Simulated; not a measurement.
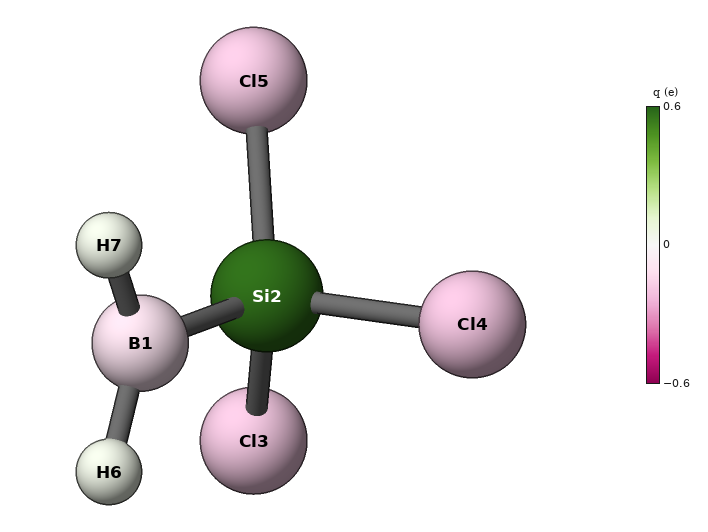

Atoms are coloured by their Mulliken charges. The geometry was computed by an optimisation with PBE-D4/def2-SVP. No frequency run is at hand to confirm it as a minimum. Properties computed with RKS PBE-D4/def2-SVP.

Which atom carries the highest charge (most positive or least negative)?

Si2 (0.57 e).

And the lowest?

Cl4 (−0.19 e).

List the Mulliken charges.

| atom | value (e) |
| --- | --- |
| B1 | −0.10 |
| Si2 | 0.57 |
| Cl3 | −0.18 |
| Cl4 | −0.19 |
| Cl5 | −0.18 |
| H6 | 0.04 |
| H7 | 0.04 |

Mulliken values depend strongly on the basis set and can even reverse the polarity of a bond.

Run time: a run of the calculation behind this (7 atoms in its input) took 9.5 s of wall time on 4 threads of Intel Xeon Platinum 8581C. The host was shared with other jobs. The program was a development build.
